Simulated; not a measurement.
# Ge5F2 (fluorine-terminated (110) film, 5 layers): band edges against the vacuum level, part 2 of 2

How far do hybrids and GW move each band edge of Ge5F2 (fluorine-terminated (110) film, 5 layers) on an absolute scale?

Density functionals and G0W0, plane waves, PAW, Coulomb interaction cut off across the vacuum. Known limits of the many-body steps: not at the basis limit; coarse mesh for a sheet; no spin-orbit coupling.

So far. Step 2 (PBEsol, 6×4×1 mesh): The gap is indirect, with the least direct gap 0.015 eV higher. Step 3 (HSE06, 6×4×1 mesh): The gap stands +0.75 eV against PBEsol, and the conduction bottom moves to (0.000, 0.500, 0.000).

## Step 4: G0W0@PBEsol, 688 bands, 4×4×1 mesh

G0W0 replaces the xc potential by the self-energy, built once from these orbitals. Only a window of levels is corrected, while the sums run over the empty bands that the input names. This step takes PAW set soft_1 files.

This step: G0W0 on PBEsol, plane waves, PAW; PAW set soft_1.

Contents of input.yaml:

```yaml
crystal:
  lattice:
    - [4.000810168, 0.0, 0.0]
    - [0.0, 5.658, 0.0]
    - [0.0, 0.0, 44.8]
  atoms:
    - { symbol: Ge, position: [0.0, 0.0034739222, 0.4107775823] }
    - { symbol: Ge, position: [0.0, 0.7500228169, 0.4553454924] }
    - { symbol: Ge, position: [0.5, 0.4999771831, 0.4553454924] }
    - { symbol: Ge, position: [0.5, 0.2465260778, 0.4107775823] }
    - { symbol: Ge, position: [0.0, 0.0002228646, 0.5] }
    - { symbol: Ge, position: [0.0, 0.7500228169, 0.5446545076] }
    - { symbol: Ge, position: [0.5, 0.4999771831, 0.5446545076] }
    - { symbol: Ge, position: [0.5, 0.2497771354, 0.5] }
    - { symbol: Ge, position: [0.0, 0.0034739222, 0.5892224177] }
    - { symbol: Ge, position: [0.5, 0.2465260778, 0.5892224177] }
    - { symbol: F, position: [0.0, 0.8185065345, 0.3796490739] }
    - { symbol: F, position: [0.5, 0.4314934655, 0.3796490739] }
    - { symbol: F, position: [0.0, 0.8185065345, 0.6203509261] }
    - { symbol: F, position: [0.5, 0.4314934655, 0.6203509261] }
  periodic: [true, true, false]
kpoints:
  mp_grid: { grid: [4, 4, 1] }
hamiltonian:
  xc: pbesol
  pseudopotentials: { kind: paw, paw: { folder: soft_1 }, xc_functional: pbe }
scf:
  occupations: { method: fixed }
gw:
  n_empty_bands: 604
  ecut_chi: 41
  qp_bands: [v4, c4]
  qp_kpoints: band_edges
  screening: { model: contour_deformation }
```

Launch:

```console
$ dft run input.yaml --threads 3 --pin off --max-ram 92160MiB --backend cuda --events-out ev --progress --plain --runs-dir out --devices 1 --max-vram 13GiB
```

Numbers of over 12 decimals in the logs are rounded to 6 here.

What it wrote:

```text
GPUs: using 1 of 1 available (devices: 1).
[...]
GPU FFT provider: cuFFT
GPU libraries: cuBLAS 13.8.2, cuFFT 12.4.0, cuSOLVER 12.3.4
Crystal: 14 atoms, lattice volume = 1014.119 Å³
Basis set: ecut = 420 eV, 19939 PW (Γ)
Bands: 101, of which v1, the nominal top of the filled ones, is band 84 counted from 1 (83 counted from 0)
Symmetry: 8 space group operations
[...]
k-points: 9 of 16
[...]
8    84     -8.3633   -15.9896     1.7302   -14.2106  0.6797    -8.4123    -8.4121  root
     8    85     -5.7586   -11.1351    -3.1555   -14.7713  0.6950    -5.2084    -5.2779  root ?
     8    86     -5.7586   -11.1351    -3.1555   -14.7713  0.6950    -5.2084    -5.2779  root ?
     8    87     -4.0785    -9.8311    -3.9036   -14.2450  0.6785    -3.4727    -3.5683  root ?
     8    88     -4.0785    -9.8311    -3.9036   -14.2450  0.6785    -3.4727    -3.5683  root ?
[key lines of the parts left out:]
SCF converged after 10 iterations
Free energy (F): -45735.950281 eV
Fermi energy:    -6.727711 eV
```

Elapsed: 82 s, on 1 × NVIDIA H100 80GB HBM3 (shared by 6 runs) with 3 threads of AMD EPYC 7R13 (Zen 3), shared host; peak memory 4.1 GiB.

This step gave:

```
bands summed                                 : 688
plane waves in the screening matrix          : 571
G0W0 gap on the mesh                         : 1.002 eV
k of the valence top                         : 0, 0, 0
k of the conduction bottom                   : 0, 0.25, 0
starting gap on the mesh                     : 0.5609 eV
least direct G0W0 gap on the computed points : 1.174 eV
```

The gap on the mesh goes from 0.56 eV to 1.00 eV, a correction of +0.44 eV, though a band edge has moved to another state.

## Step 5: G0W0@PBEsol, 1579 bands, 4×4×1 mesh

Bands and screening cutoff are moved together, since each hides the error of the other.

input.yaml, as its differences from that of step 4:

```diff
@@ -28,5 +28,6 @@
   occupations: { method: fixed }
+  convergence: { dr2_threshold: 1.0e-10 }
 gw:
-  n_empty_bands: 604
-  ecut_chi: 41
+  n_empty_bands: 1495
+  ecut_chi: 75.0
   qp_bands: [v4, c4]
```

What it wrote:

```text
GPUs: using 1 of 1 available (devices: 1).
[...]
GPU FFT provider: cuFFT
GPU libraries: cuBLAS 13.8.2, cuFFT 12.4.0, cuSOLVER 12.3.4
Crystal: 14 atoms, lattice volume = 1014.119 Å³
Basis set: ecut = 420 eV, 19939 PW (Γ)
Bands: 101, of which v1, the nominal top of the filled ones, is band 84 counted from 1 (83 counted from 0)
Symmetry: 8 space group operations
[...]
k-points: 9 of 16
[...]
6    88     -5.2658    -7.9672    -3.6491   -11.7843  0.6953    -5.0941    -5.0978  root *
[...]
8    85     -5.7586   -11.1351    -3.3041   -14.7713  0.6916    -5.4065    -5.4265  root
     8    86     -5.7586   -11.1351    -3.3041   -14.7713  0.6916    -5.4065    -5.4265  root
     8    87     -4.0785    -9.8311    -4.0308   -14.2450  0.6758    -3.6640    -3.6955  root
     8    88     -4.0785    -9.8311    -4.0308   -14.2450  0.6758    -3.6640    -3.6955  root
[key lines of the parts left out:]
SCF converged after 13 iterations
Free energy (F): -45735.950281 eV
Fermi energy:    -6.727724 eV
```

It took 3 min on 1 × NVIDIA H100 80GB HBM3 (shared by 6 runs) with 3 threads; peak memory 9.7 GiB.

This step gave:

- bands summed: 1579
- plane waves in the screening matrix: 1437
- G0W0 gap on the mesh: 1.140 eV
- k of the valence top: 0, 0, 0
- k of the conduction bottom: 0, -0.5, 0
- starting gap on the mesh: 0.5609 eV
- least direct G0W0 gap on the computed points: 1.332 eV

Against the run with 4×4×1 mesh, 604 empty bands, screening to 41 eV, PAW set soft_1 files, the gap moves by +0.14 eV.

## Step 6: Edges on one scale

Energies in eV below the vacuum level of the top face. Times are wall times on 1 × NVIDIA H100 80GB HBM3 (shared by 6 runs) with 3 threads of AMD EPYC 7R13 (Zen 3), shared host, good to a factor of about two.

| level | mesh | ionisation potential | electron affinity | difference | time |
| --- | --- | --- | --- | --- | --- |
| PBEsol | 6×4×1 | 6.74 | 6.19 | 0.55 | 12 s |
| HSE06 | 6×4×1 | 7.33 | 6.03 | 1.30 | 3.4 min |
| G0W0@PBEsol, 688 bands | 4×4×1 | 6.69 | 5.69 | 1.00 | 82 s |
| G0W0@PBEsol, 1579 bands | 4×4×1 | 6.98 | 5.84 | 1.14 | 3 min |

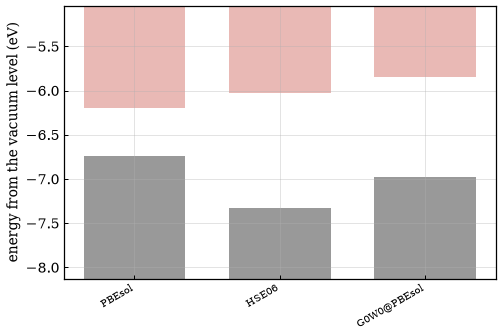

Valence (lower) and conduction (upper) bands against the vacuum level.

## Step 7: Summary of results

```
PBEsol                                            : IP 6.74 eV, EA 6.19 eV
HSE06                                             : IP 7.33 eV, EA 6.03 eV
G0W0@PBEsol, 1579 bands (short of the band limit) : IP 6.98 eV, EA 5.84 eV
estimated G0W0 limit                              : IP 7.21 eV, EA 5.96 eV
known limits                                      : not at the basis limit; coarse mesh for a sheet; no spin-orbit coupling
```

What this shows: From 688 to 1579 bands the ionisation potential grows by +0.29 eV while the gap changes by +0.14 eV. A line in one over the bands estimates limits of 7.21 eV and 5.96 eV. Absolute G0W0 levels, the valence edge above all, usually converge more slowly with bands than the gap, and all values hold for this one mesh. In a film the band edges may be surface states, so its gap need not approach the bulk's. At these cutoffs the gaps of films stand short of the band limit, often by tenths of an eV, while the trend with thickness is less touched. The mesh in the plane is coarse for a sheet; gap and any exciton binding can still move on denser ones. The many-body steps are scalar-relativistic: spin-orbit coupling is not in them.

[Paths, hosts, dates, memory and timing lines, banners, echoed tables and standing remarks are left out of the program output.]

[Logs are printed without paths, hosts, clocks, repeated set-up lines and the standing remarks that a program may print on its own settings, such as how far it seeks lower states.]

[Runs of the session that timed out or met a known fault of the program may be left out.]

[Cells called generated may have been cut or substituted from an entry of the Crystallography Open Database or the Materials Project.]

[Hosts, paths, dates, database ids (printed as entryN), source tags and the programs' standing remarks are cut or masked in the printed files.]
